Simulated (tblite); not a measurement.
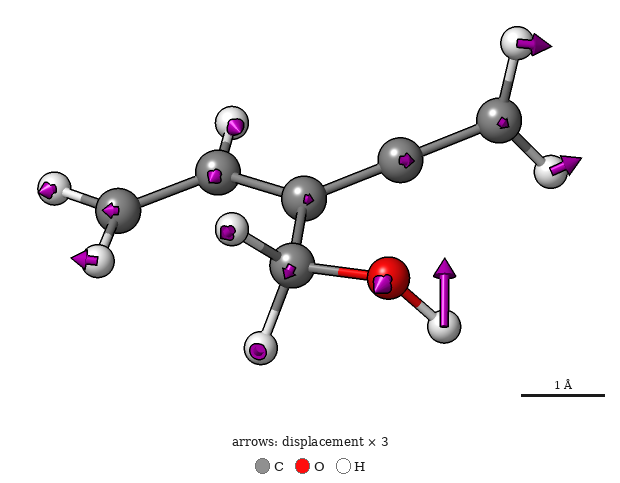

A relaxation of C₆H₈O. The starting structure is drawn; purple arrows show the displacements, 3 times their true length. The two geometries are superimposed by the best rigid fit.

Style: ball-and-stick. Shown from a free direction.

These are results of tblite, GFN2-xTB geometry optimisation, gas phase, not measurements. 

> Which element moves most?

Hydrogen: up to 0.30 Å, against 0.12 Å for oxygen.

> What did the optimiser do to the structure, and how much energy did it gain?

The energy falls by 38.9 kJ/mol in 62 geometry steps. The largest move after the best rigid fit is that of an H atom, 0.30 Å. Largest moves by element: H 0.30 Å, O 0.12 Å, C 0.07 Å. Among the contacts that change: C–C 1.477 → 1.515 Å, C–C 1.322 → 1.293 Å, C–H 1.051 → 1.079 Å, C–C 1.430 → 1.457 Å. Bond angles that change, for instance: H–C–H 128.2° → 116.1°, C–C–H 122.4° → 114.5°, C–O–H 116.3° → 108.6°. Among other motions, groups turn about C–O by about 25°.

The GFN2-xTB geometry optimisation behind this (15 atoms in its input) took 0.22 s (wall time) on one thread of Arm Neoverse V2, with a peak memory of 0.18 GiB. The host was shared with other jobs, which can slow a run.
